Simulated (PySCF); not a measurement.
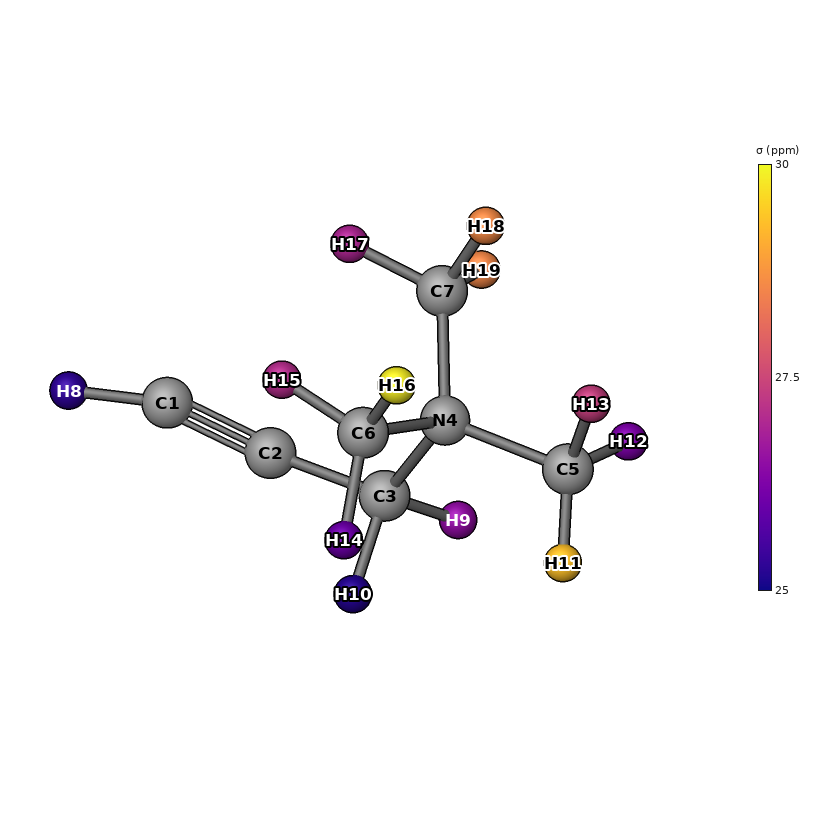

Atoms are coloured by their isotropic NMR shieldings (H only, the others grey). The species has charge +1 and is a spin singlet. Geometry: a frame of a GFN2-xTB molecular-dynamics simulation, not a minimum. Properties computed with GIAO PBE0/pcSseg-1 NMR shielding, non-relativistic, gas phase (PySCF 2.14.0).

List the isotropic NMR shieldings of the H atoms.

```csv
atom,σ (ppm)
H8,25.31
H9,26.51
H10,25.21
H11,29.33
H12,26.23
H13,27.38
H14,26.03
H15,27.09
H16,29.85
H17,26.94
H18,28.60
H19,28.56
```

Run time: the PBE0/pcSseg-1 NMR shielding run behind this (19 atoms in its input) took 43 s of wall time on one thread (processor not recorded).
